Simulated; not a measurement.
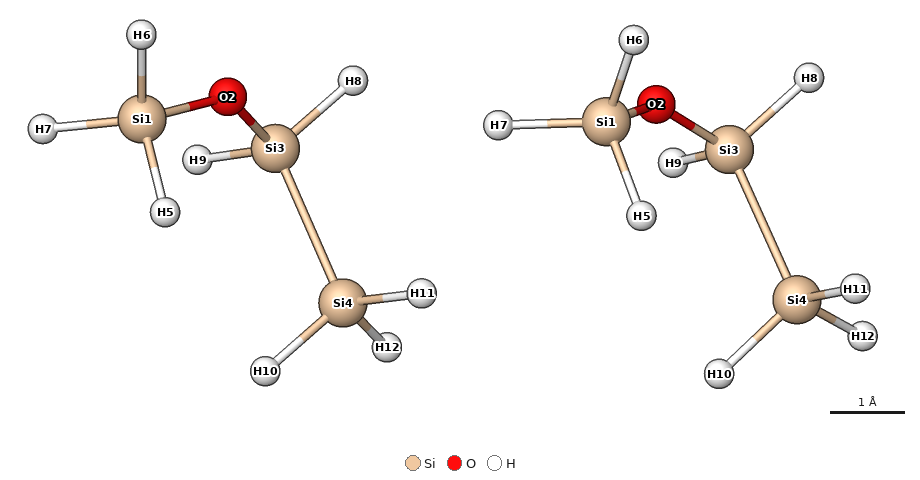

Two geometries of Si$_{3}$H$_{8}$O, drawn at one scale. One is the start of a relaxation, the other its converged end. A ball-and-stick model, seen from a free direction.

Method: RKS PBE0-D4/def2-TZVP. Set-up: force threshold 0.005 eV/Å; at most 150 steps.

### Which geometry has the lower energy?

The right one is the relaxed one. The start comes from PBE-D4/def2-SVP. The energy falls by 1.75 kcal/mol in 44 accepted moves (51 points after the start). Largest force component: 0.65 eV/Å at the start, 0.0026 eV/Å at the end. The line search rejected the trial steps at points 10, 11, 17, 26, 32, 41, 44 of the run, counted from 0. The forces were under the threshold at step 8 (counted from 0), but the run went on from there. The atom that moves furthest after the best rigid fit is O2 (0.55 Å). By element the largest moves are O 0.55 Å, H 0.48 Å, Si 0.13 Å. Near-neighbour distances that change, for instance: O2–Si3 1.682 → 1.640 Å, Si1–O2 1.676 → 1.634 Å, Si1–H7 1.506 → 1.484 Å, Si1–H5 1.507 → 1.489 Å. Among the angles between lasting bonds that change: Si1–O2–Si3 139.7° → 145.7°. Among other motions, groups turn about Si1–O2 by about 60°, O2–Si3 by about 60°. The run took of the order of 9 core-minutes on a shared host.
